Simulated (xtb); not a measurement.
# C2H4BrNSi (SMILES Br[SiH]1CC=N1): GFN0-xTB

What is the energy change on altering one bond length of C2H4BrNSi at GFN0-xTB? 

Program for the calculation: xtb 6.7.1.

17 further runs of the same task are left out: 17 set aside as unsound or not needed.

### 1 The structure to begin with

C2H4BrNSi has 9 atoms, charge 0, and is taken as a singlet. As SMILES, `Br[SiH]1CC=N1`. Geometry: relaxed at GFN2-xTB.

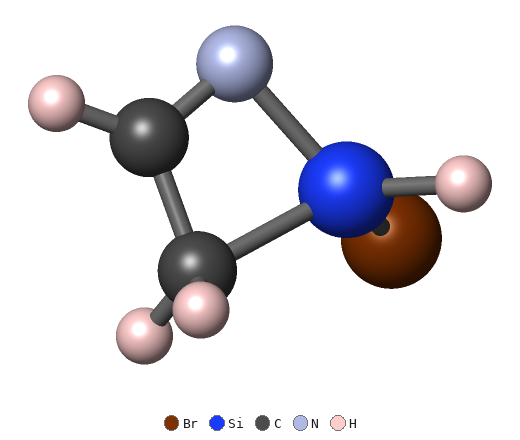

Viewed from a chosen angle; bromine brown, silicon blue, carbon dark grey, nitrogen light blue, hydrogen pink.

### 2 Energy and gradient at GFN0-xTB

Input file detailed.inp:

```
$chrg 0
$spin 0
$end
```

Input file start.xyz:

```xyz
9
C2H4BrNSi
Br     0.969580     2.009140    -1.869230
Si     0.074840     1.147440    -0.042030
C      0.556600    -0.679980     0.319480
C     -0.881240    -0.885870    -0.023920
N     -1.427180     0.230660    -0.323550
H      0.085900     2.148480     0.999020
H      1.239120    -1.184910    -0.361940
H      0.809420    -0.965710     1.337830
H     -1.427060    -1.819250    -0.035660
```

Command:

```bash
$ xtb start.xyz --input detailed.inp --grad --gfn 0 > start.out
```

What it wrote:

```text
* xtb version 6.7.1
[...]
          :  # basis functions                  40          :
[...]
          :  # electrons                        28          :
[...]
 Zeroth order Hamiltonian       ...        0 min,  0.000 sec ( 15.431%)
[...]
         ::                     SUMMARY                     ::
         :::::::::::::::::::::::::::::::::::::::::::::::::::::
         :: total energy             -14.834911395687 Eh    ::
         :: gradient norm              0.030209149604 Eh/a0 ::
         :: HOMO-LUMO gap              3.434194349122 eV    ::
         ::.................................................::
         :: H0 energy                -14.857782539489 Eh    ::
         :: repulsion energy           0.159375560476 Eh    ::
         :: electrostat energy        -0.123875517194 Eh    ::
         :: -> Gsolv                   0.000000000000 Eh    ::
         ::    -> Gsasa                0.000000000000 Eh    ::
         ::    -> Gshift               0.000000000000 Eh    ::
         :: dispersion energy         -0.002634058579 Eh    ::
         :: short-range corr.         -0.009994840902 Eh    ::
         :: add. restraining           0.000000000000 Eh    ::
         :: total charge              -0.000000000000 e     ::
         :::::::::::::::::::::::::::::::::::::::::::::::::::::
[...]
        14        2.0000           -0.4194283             -11.4132 (HOMO)
        15                         -0.2932240              -7.9790 (LUMO)
[...]
     #   Z          covCN         q      C6AA      α(0)
     1  35          0.829    -0.267   187.806    22.110
     2  14          4.090     0.676   131.127    21.134
     3   6          3.731    -0.473    35.033     8.549
     4   6          3.464     0.408    17.980     6.409
     5   7          1.761    -0.716    41.831     9.610
     6   1          0.923    -0.040     3.855     3.070
     7   1          0.925     0.183     1.191     1.706
     8   1          0.925     0.168     1.275     1.766
     9   1          0.925     0.060     2.197     2.318
[...]
     #   Z sym  total        # sym  WBO       # sym  WBO       # sym  WBO
 ---------------------------------------------------------------------------
     1  35      1.238 --     2      1.143
     2  14      3.835 --     1      1.143     6      0.877     3      0.868
                             5      0.847
     3   6      3.890 --     4      1.037     8      0.945     7      0.943
                             2      0.868
     4   6      3.859 --     5      1.791     3      1.037     9      0.962
     5   7      2.764 --     4      1.791     2      0.847
     6   1      0.941 --     2      0.877
     7   1      0.986 --     3      0.943
     8   1      0.987 --     3      0.945
     9   1      0.999 --     4      0.962
 ---------------------------------------------------------------------------
[...]
          | TOTAL ENERGY              -14.834911395687 Eh   |
          | GRADIENT NORM               0.030209149604 Eh/α |
          | HOMO-LUMO GAP               3.434194349122 eV   |
           -------------------------------------------------
[...]
```

Standard error:

```text
normal termination of xtb
```

Wall time 0.031 s (1 thread of Arm Neoverse N1, shared host).

### 3 The distorted shape

Input file start.xyz:

```xyz
9

Br     1.24249900     2.47584600    -1.86336000
Si     0.34775900     1.61414600    -0.03616000
C      0.82951900    -0.21327400     0.32535000
C     -0.60832100    -0.41916400    -0.01805000
N     -1.15426100     0.69736600    -0.31768000
H      0.35881900     2.61518600     1.00489000
H      1.51203900    -0.71820400    -0.35607000
H      1.08233900    -0.49900400     1.34370000
H     -1.42706000    -1.81925000    -0.03566000
```

Command:

```bash
$ xtb start.xyz --gfn 0 -c 0 --grad -P 1 > out.txt 2> xtb.err
```

What it wrote:

```text
* xtb version 6.7.1
[...]
          :  # basis functions                  40          :
[...]
          :  # electrons                        28          :
[...]
 Zeroth order Hamiltonian       ...        0 min,  0.000 sec ( 14.927%)
[...]
         ::                     SUMMARY                     ::
         :::::::::::::::::::::::::::::::::::::::::::::::::::::
         :: total energy             -14.773588931813 Eh    ::
         :: gradient norm              0.083106413502 Eh/a0 ::
         :: HOMO-LUMO gap              3.519093641902 eV    ::
         ::.................................................::
         :: H0 energy                -14.781157334137 Eh    ::
         :: repulsion energy           0.139330113967 Eh    ::
         :: electrostat energy        -0.117250147921 Eh    ::
         :: -> Gsolv                   0.000000000000 Eh    ::
         ::    -> Gsasa                0.000000000000 Eh    ::
         ::    -> Gshift               0.000000000000 Eh    ::
         :: dispersion energy         -0.002826922482 Eh    ::
         :: short-range corr.         -0.011684641239 Eh    ::
         :: add. restraining           0.000000000000 Eh    ::
         :: total charge              -0.000000000000 e     ::
         :::::::::::::::::::::::::::::::::::::::::::::::::::::
[...]
        14        2.0000           -0.4193788             -11.4119 (HOMO)
        15                         -0.2900545              -7.8928 (LUMO)
[...]
     #   Z          covCN         q      C6AA      α(0)
     1  35          0.829    -0.267   187.810    22.110
     2  14          4.090     0.670   131.322    21.150
     3   6          3.731    -0.421    33.418     8.350
     4   6          2.607     0.330    22.652     7.759
     5   7          1.761    -0.671    40.052     9.403
     6   1          0.923    -0.040     3.860     3.072
     7   1          0.925     0.176     1.232     1.736
     8   1          0.925     0.161     1.320     1.797
     9   1          0.068     0.063     5.394     4.246
[...]
     #   Z sym  total        # sym  WBO       # sym  WBO       # sym  WBO
 ---------------------------------------------------------------------------
     1  35      1.238 --     2      1.145
     2  14      3.795 --     1      1.145     6      0.874     3      0.833
                             5      0.794
     3   6      3.900 --     4      1.048     8      0.945     7      0.943
                             2      0.833
     4   6      3.754 --     5      1.842     3      1.048     9      0.764
     5   7      2.791 --     4      1.842     2      0.794
     6   1      0.942 --     2      0.874
     7   1      0.988 --     3      0.943
     8   1      0.988 --     3      0.945
     9   1      0.915 --     4      0.764
 ---------------------------------------------------------------------------
[...]
          | TOTAL ENERGY              -14.773588931813 Eh   |
          | GRADIENT NORM               0.083106413502 Eh/α |
          | HOMO-LUMO GAP               3.519093641902 eV   |
           -------------------------------------------------
[...]
```

Standard error:

```text
normal termination of xtb
```

Wall time 0.03 s (1 thread of Arm Neoverse N1, shared host).

### 4 Summary of results

Level: GFN0-xTB.

| quantity | value |
| --- | --- |
| first shape: total energy | -14.83491 Eh |
| first shape: dipole moment | 3.89 D |
| first shape: HOMO energy | -11.41 eV |
| first shape: LUMO energy | -7.98 eV |
| first shape: HOMO–LUMO gap | 3.43 eV |
| first shape: dispersion energy | -6.92 kJ/mol |
| first shape: largest force on an atom | 1.001 eV/Å |
| first shape: mean polarisability (D4 model) | 76.7 bohr³ |
| distorted shape: total energy | -14.77359 Eh |
| distorted shape: dipole moment | 4.95 D |
| distorted shape: HOMO energy | -11.41 eV |
| distorted shape: LUMO energy | -7.89 eV |
| distorted shape: HOMO–LUMO gap | 3.52 eV |
| distorted shape: dispersion energy | -7.42 kJ/mol |
| distorted shape: largest force on an atom | 3.373 eV/Å |
| distorted shape: mean polarisability (D4 model) | 79.6 bohr³ |
| energy change with the C4–H9 bond stretched from 1.081 to 1.622 Å | 1.669 eV |

**Reading.** With the C4–H9 bond stretched from 1.081 to 1.622 Å the energy rises by 1.67 eV (38 kcal/mol). The first shape isn't relaxed at this level, so the change isn't measured from a minimum. The largest force (first shape) is 1.00 eV/Å: the shape isn't a stationary point for this species at this level.
